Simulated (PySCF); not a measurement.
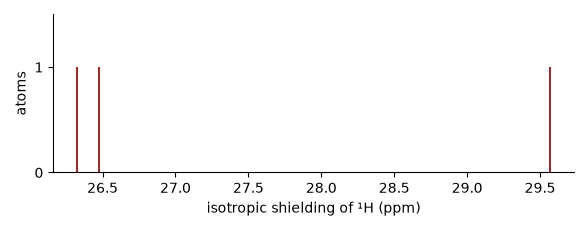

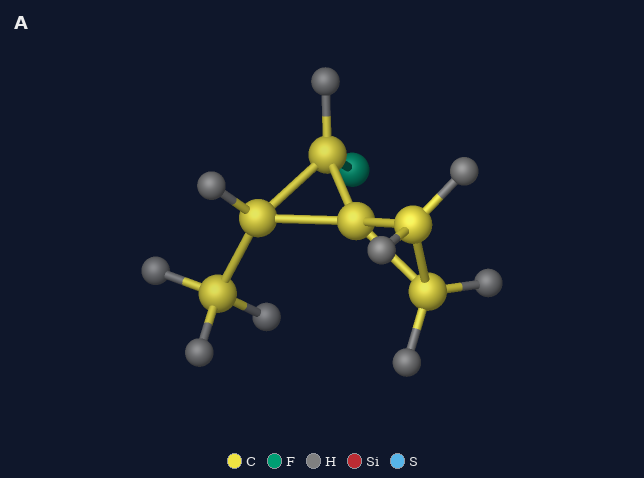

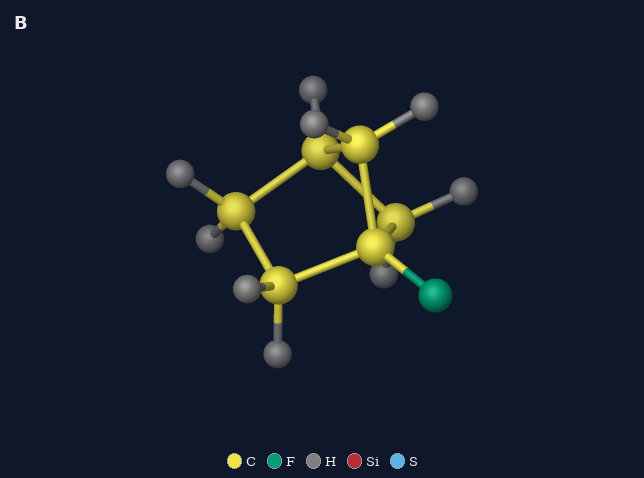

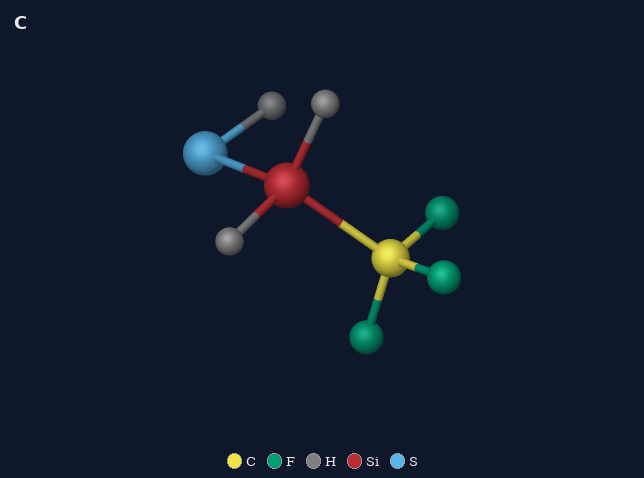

The sticks are computed shieldings of one of the molecules, for one fixed geometry (PBE0-D3(BJ)/def2-SVP) with near-equal lines merged to their mean. Low shielding means a high chemical shift. Method: GIAO PBE0/pcSseg-1 NMR shielding, non-relativistic, IEF-PCM methanol (PySCF 2.14.0).

Which molecule gives this pattern?

C, `FC(F)(F)[SiH2]S`. Its 3 H atoms give lines at 26.32, 26.48, 29.57 ppm.

Run times: 3 timed runs behind this (PBE0/pcSseg-1 NMR shielding; inputs of 9 to 16 atoms) took 16 to 36 s of wall time each, on one thread of Arm Neoverse N1. The hosts were shared with other jobs, which can slow a run.
